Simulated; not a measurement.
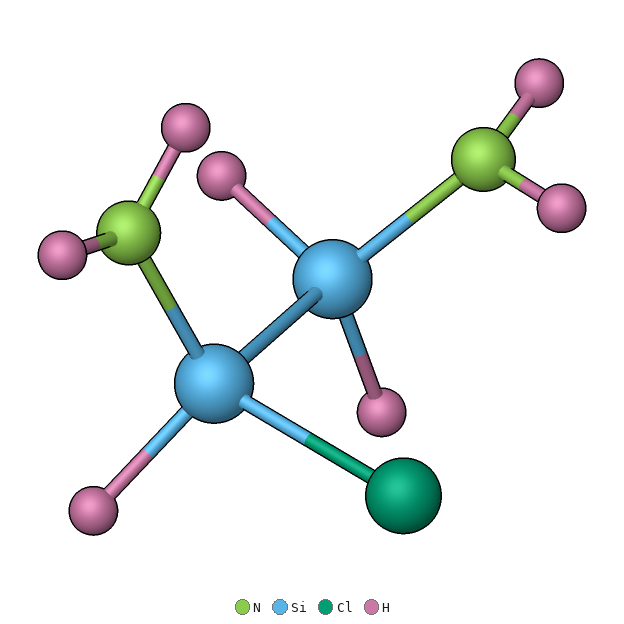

Harmonic vibrations computed with RKS PBE0-D4/def2-TZVP at a stationary point of the same level.

Question: Minimum or transition state?

Answer: A minimum: no imaginary frequency, and the lowest mode lies at 34 cm⁻¹.

Question: How many vibrational modes are there, and where do they lie?

Answer: 30 modes: 34, 93, 124, 212, 239, 272, 322, 414, 433, 463, 498, 528, 676, 691, 786, 808, 850, 881, 900, 944, 961, 1581, 1582, 2165, 2214, 2234, 3584, 3595, 3677, 3691 cm⁻¹.

Time and hardware: the PBE0-D4/def2-TZVP vibrational analysis behind this (12 atoms in its input) needed 2.7 min of wall time on 4 threads of Arm Neoverse V2. The host was shared, so the time is rough. The program was a development build.
